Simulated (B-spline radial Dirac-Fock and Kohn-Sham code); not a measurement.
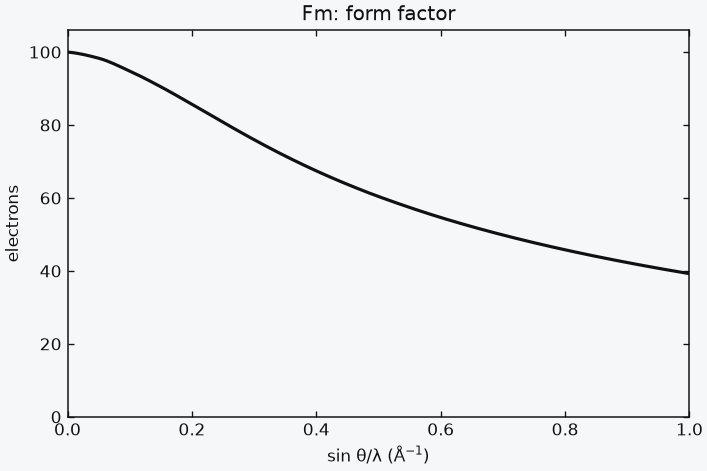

The X-ray form factor f against sin θ/λ. It refers to the fermium atom ([Rn] 5f12 6d2), which is not the ground configuration. The calculation used the spherical Dirac–Fock density (average of configuration) (a B-spline radial atomic code).

Question: How many electrons does the species have?

Answer: 100, the value of f at zero angle.

Question: Where has f fallen to half its forward value?

Answer: Near sin θ/λ = 0.70 Å⁻¹.

Question: What is f at sin θ/λ = 1.00 Å⁻¹?

Answer: 39.3 electrons.
